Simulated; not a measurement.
CH$_{9}$BN$_{2}$: several calculations on one system

Part 1: Relaxation

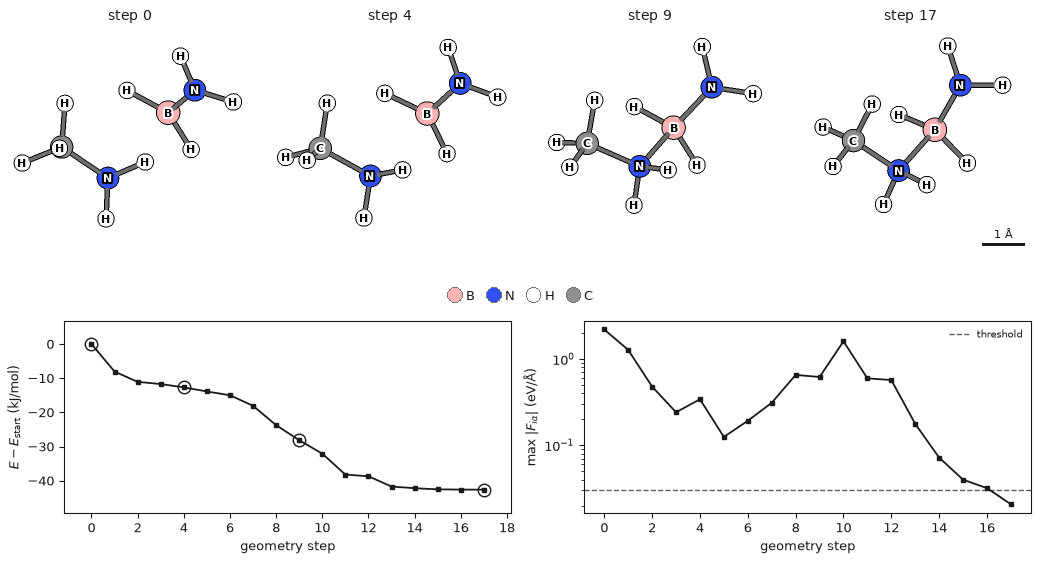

Frames of a relaxation of CH9BN2, marked on the history of the run. Style: ball-and-stick. Shown from a free direction.

The run was meant to prepare an end point of a later path (reaction) calculation, from a guessed geometry; whether the relaxed structure still is that end point isn't judged here.

Level of theory: RKS B3LYP-D4/6-31G*.

The input:
```yaml
crystal:
  periodic: [false, false, false]
  atoms:
    - { symbol: B, position_ang: [0.050236, -0.419511, 0.23756] }
    - { symbol: "N", position_ang: [-0.051996, -0.600803, 1.69715] }
    - { symbol: H, position_ang: [-0.890568, -0.949605, 2.139273] }
    - { symbol: H, position_ang: [0.754099, -0.591066, 2.306156] }
    - { symbol: H, position_ang: [1.128003, -0.214726, -0.2295] }
    - { symbol: H, position_ang: [-0.935227, -0.579032, -0.414877] }
    - { symbol: "N", position_ang: [-0.319574, 2.253657, 0.759162] }
    - { symbol: H, position_ang: [-1.049092, 2.954238, 0.639116] }
    - { symbol: C, position_ang: [0.926349, 2.880424, 1.192084] }
    - { symbol: H, position_ang: [1.685493, 2.102804, 1.32237] }
    - { symbol: H, position_ang: [1.283074, 3.565088, 0.416202] }
    - { symbol: H, position_ang: [0.854345, 3.443445, 2.137465] }
    - { symbol: H, position_ang: [-0.639843, 1.575688, 1.47454] }
basis:
  gaussian: { orbitals: "6-31G*" }
hamiltonian:
  xc: b3lyp
  dispersion: d4
relax:
  f_tol: 0.03
  max_steps: 50
output:
  orbitals: {}
```

Command:
```bash
dft run input.yaml --threads 1 --pin off --max-ram 2048MiB --backend cpu --events-out ev --progress --plain --runs-dir out
```

Describe the path.

Answer. The largest move after the best rigid fit is that of H11, 1.06 Å. By element the largest moves are H 1.06 Å, B 0.73 Å, N 0.40 Å, C 0.32 Å. Near-neighbour distances that change, for instance: B1–N7 2.749 → 1.704 Å, B1–N2 1.474 → 1.501 Å, B1–H5 1.192 → 1.218 Å, N7–C9 1.460 → 1.479 Å. New bonds form, among them: B1–N7 (2.75 → 1.70 Å). Bond angles that change, for instance: H5–B1–H6 123.8° → 114.0°, B1–N2–H4 122.7° → 114.7°, B1–N2–H3 122.2° → 114.4°. The energy falls by 42.6 kJ/mol in 17 geometry steps. Largest force component: 2.2 eV/Å at the start, 0.021 eV/Å at the end. From step 0 to 4: H13 moves most (0.47 Å), energy −12.7 kJ/mol. From step 4 to 9: B1 moves most (0.63 Å), energy −15.5 kJ/mol. From step 9 to 17: H10 moves most (0.44 Å), energy −14.5 kJ/mol.

Limits of the set-up: the start holds two separate molecules, 2.3 Å apart at their closest, whose relative position is a soft coordinate.

Part 2: Relaxation

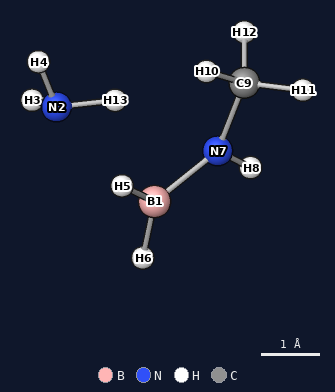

Starting structure of CH₉BN₂. The picture is a ball-and-stick view, seen at a tilt.

The run was meant to prepare an end point of a later path (reaction) calculation, from a guessed geometry; whether the relaxed structure still is that end point isn't judged here.

Level of theory: RKS B3LYP-D4/6-31G*.

Input file:
```yaml
crystal:
  periodic: [false, false, false]
  atoms:
    - { symbol: B, position_ang: [0.026309, 0.557244, -0.219621] }
    - { symbol: "N", position_ang: [-0.25635, -0.440346, 2.3293] }
    - { symbol: H, position_ang: [-0.9671, -0.77149, 2.981775] }
    - { symbol: H, position_ang: [0.63341, -0.48027, 2.825092] }
    - { symbol: H, position_ang: [1.12202, 0.089442, -0.273832] }
    - { symbol: H, position_ang: [-0.948083, 0.043975, -0.678816] }
    - { symbol: "N", position_ang: [-0.111591, 1.906876, 0.356016] }
    - { symbol: H, position_ang: [-1.010089, 2.369147, 0.287615] }
    - { symbol: C, position_ang: [0.964348, 2.732989, 0.876348] }
    - { symbol: H, position_ang: [1.892003, 2.156562, 0.865778] }
    - { symbol: H, position_ang: [1.117244, 3.635718, 0.268242] }
    - { symbol: H, position_ang: [0.77599, 3.057198, 1.909465] }
    - { symbol: H, position_ang: [-0.442811, 0.563555, 2.149338] }
basis:
  gaussian: { orbitals: "6-31G*" }
hamiltonian:
  xc: b3lyp
  dispersion: d4
relax:
  f_tol: 0.03
  max_steps: 50
output:
  orbitals: {}
```

Launched with:
```bash
dft run input.yaml --threads 1 --pin off --max-ram 2048MiB --backend cpu --events-out ev --progress --plain --runs-dir out
```

### What does the optimiser find from here?

H3 moves most after the best rigid fit: 1.48 Å. Largest moves by element: H 1.48 Å, N 0.74 Å, B 0.67 Å, C 0.35 Å. Near-neighbour distances that change, for instance: B1–N7 1.474 → 1.393 Å, N2–H13 1.037 → 1.020 Å, B1–H5 1.193 → 1.197 Å, N7–C9 1.453 → 1.457 Å. The energy falls by 0.177 eV in 31 accepted moves (39 points after the start). The largest force component goes from 2.1 to 0.022 eV/Å. The line search rejected the trial steps at points 4, 12, 17, 18, 21, 28, 31, 36 of the run, counted from 0. The forces were under the threshold at step 20 (counted from 0), but the run went on from there.

Final geometry:

```xyz
13

B     0.1486    0.7860   -0.8377
N    -0.4119   -0.2463    3.0270
H    -0.7162    0.5709    3.5550
H     0.5728   -0.3797    3.2545
H     1.2838    0.4968   -1.0858
H    -0.7785    0.3101   -1.4248
N    -0.1034    1.7074    0.1762
H    -1.0624    1.9698    0.3764
C     0.8776    2.4127    0.9908
H     1.8794    2.1234    0.6650
H     0.7779    3.5002    0.8865
H     0.7694    2.1520    2.0512
H    -0.4419    0.0175    2.0425
```

After the run, drawn alike:

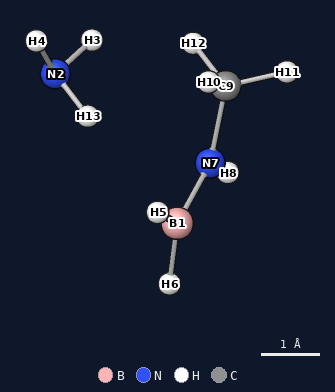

Limits of the set-up: the start holds two separate molecules, 2.3 Å apart at their closest, whose relative position is a soft coordinate.

Part 3: Path

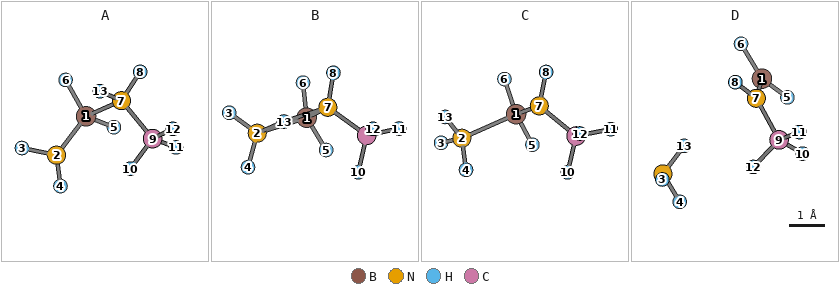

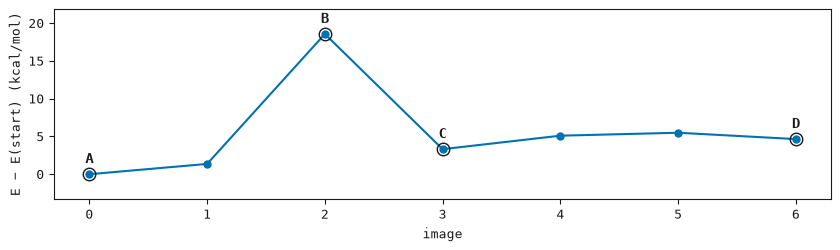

A nudged-elastic-band calculation for CH$_{9}$BN$_{2}$. Images are numbered from 0 (start) to 6 (end). Frames A to D are images 0, 2, 3, 6. Style: ball-and-stick. Shown at a tilt.

Theory: RKS B3LYP-D4/6-31G* in the program. Run with 5 movable images; climbing image; force threshold 0.05 eV/Å; iteration limit 60; starting path through a guess of the saddle point.

What happens along the path, and what is the barrier?

Answer. Relative to the start the highest point is image 2 at +18.6 kcal/mol and the end lies at +4.7 kcal/mol, but the profile dips to +3.3 kcal/mol at image 3 on the way, so the process runs in steps. The path has more than one stage, and so few images may leave a stage unresolved. Breaking: B1–N2 (1.50 → 1.62 at the top → 4.04 Å), N7–H13 (1.02 → 1.33 at the top → 2.54 Å). Forming: N2–H13 (2.69 → 1.29 at the top → 1.02 Å). The band converged in 33 iterations. The largest component of the band force went from 8.7 to 0.045 eV/Å. The climbing image converged on the top of the path. Its vibrational analysis gives one imaginary mode (1464i cm⁻¹), as a transition state must have.

Wall time of the runs: B3LYP-D4/6-31G* relaxation (2 runs, 13 atoms), 59 s to 2 min each; B3LYP-D4/6-31G* vibrational analysis, 2.9 min; B3LYP-D4/6-31G* path search (13 atoms), 7.8 min. They ran on one thread of Arm Neoverse V2. The times give a sense of scale, and aren't a controlled comparison. The hosts were shared, and the program was a development build.
